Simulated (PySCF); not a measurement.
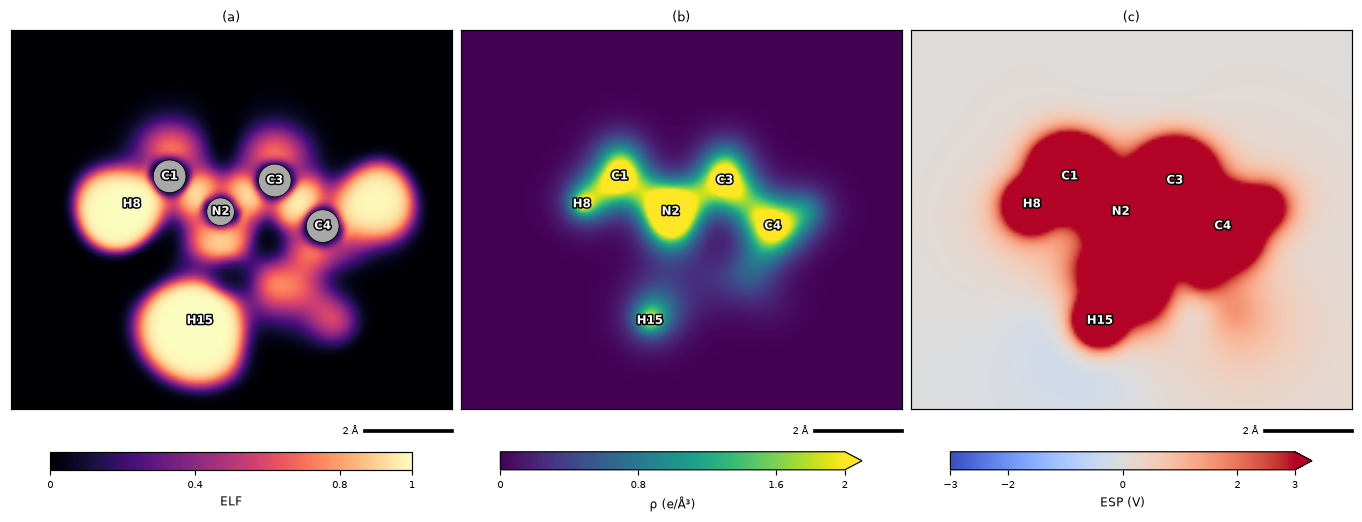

Figure. C$_{3}$H$_{10}$N$_{2}$Si (SMILES CN1CCN[SiH2]1). (a) ELF; (b) total electron density; (c) molecular electrostatic potential on the plane of atoms N2, C3 and C4. Grey discs cover the atomic cores in the ELF map.

Geometry: GFN2-xTB.

Level of theory: PySCF 2.14.0, PBE0/pcSseg-1, SCF density, gas phase, non-relativistic.

The calculation's input:

```
{"job": {"kind": "nmr", "xc": "PBE0", "basis": "pcSseg-1"}, "charge": 0, "multiplicity": 1}
C      2.048065    -0.379161    -0.114048
N      0.665723    -0.128344     0.167896
C     -0.273354    -0.879530    -0.632185
C     -1.666113    -0.497947    -0.138182
N     -1.591234     0.908581     0.195759
Si    -0.011102     1.356992     0.709032
H      2.316160    -0.121413    -1.147817
H      2.660782     0.214789     0.559519
H      2.278689    -1.438165     0.040339
H     -0.092015    -1.954225    -0.514322
H     -0.168469    -0.632004    -1.699587
H     -2.419804    -0.666526    -0.914636
H     -1.930458    -1.109625     0.735657
H     -2.433275     1.278431     0.602935
H      0.285072     1.462984     2.142937
H      0.323736     2.594109    -0.004706
```

Launched as:

```sh
OMP_NUM_THREADS=1 python probes_run.py task.json out
```

> Interpret the plot.

- The plane passes through C, N and H nuclei.
- C–N (1.43 Å): the density is about 2 e/Å³ at the midpoint; the ELF peaks at about 0.90 between the atoms (a shared electron pair).
- C–C (1.53 Å): ρ is about 1.7 e/Å³ halfway; the ELF peaks at about 0.95 between the atoms, as expected for a shared electron pair.
- C–H (1.09 Å): the density is about 2 e/Å³ at the midpoint; the ELF climbs to about 1 towards the hydrogen, as it does in any bond to H: an ordinary covalent bond to hydrogen.
- The potential has no marked negative region in this plane.

Timing: the PBE0/pcSseg-1 NMR shielding run behind this (16 atoms in its input) took 28 s of wall time on one thread of Arm Neoverse V1, with a peak memory of 0.73 GiB. The host was shared, so the time is rough.
